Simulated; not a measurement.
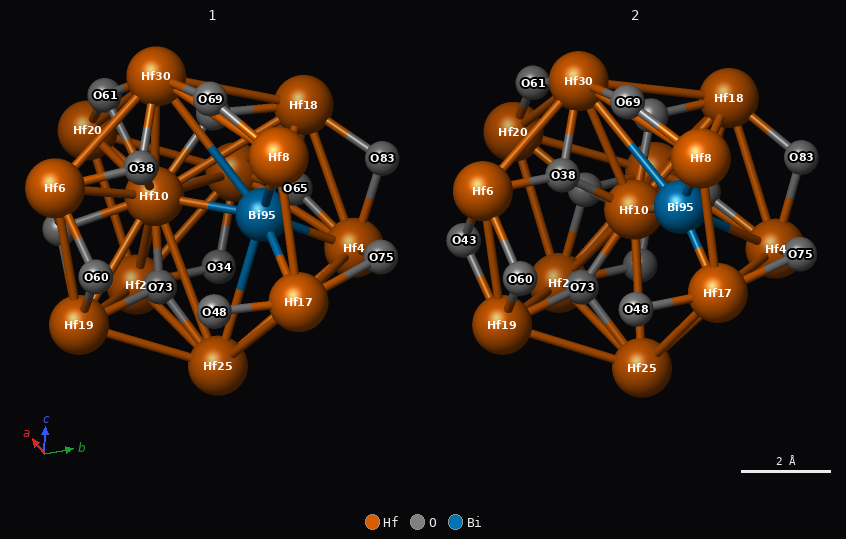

Two geometries of a defect cell of composition Hf₃₂O₆₂Bi (cell charge +1), drawn at one scale. One is the start of a relaxation, the other its converged end. A ball-and-stick model of the atoms within 4.2 Å of the atom that moves most (axes of the cell of the calculation (origin shifted)), seen from a free direction.

The calculation used DFT, PBEsol, PAW, plane waves. (plane-wave cutoff 420 eV; k-point mesh 1 × 1 × 1; mesh shifted by (0.25, 0.25, 0.25); no spin polarisation; atoms relaxed in a fixed cell; force threshold 0.03 eV/Å; at most 80 steps)

Which of the two is the end point?

Answer. Structure 1 is the relaxed one. A Hf atom moves most: 1.32 Å along [1 −3 1]. By element the largest moves are Hf 1.32 Å, Bi 0.89 Å, O 0.60 Å. The cell stays as it was. Near-neighbour distances that change, for instance: Hf–O 3.905 → 2.271 Å, Hf–O 2.145 → 3.586 Å, Hf–Hf 3.416 → 4.836 Å, Hf–Hf 3.435 → 4.711 Å. New bonds form, among them: Hf–O (3.91 → 2.27 Å). Bonds break, among them: Hf–O (2.15 → 3.59 Å). Bond angles that change, for instance: Hf–O–Hf 146.8° → 105.1°, Hf–O–Hf 108.6° → 145.0°, Hf–O–Hf 134.1° → 98.5°. The energy falls by 16.999 eV per cell of the calculation in 18 geometry steps. The largest force component goes from 20 to 0.014 eV/Å. The run took 22 s on 1 × NVIDIA GB200 with 8 threads of Arm Neoverse-V2, peak memory 2.1 GiB.

Limits of the set-up: the cell is charged, on a uniform background, and energies carry no finite-size correction.
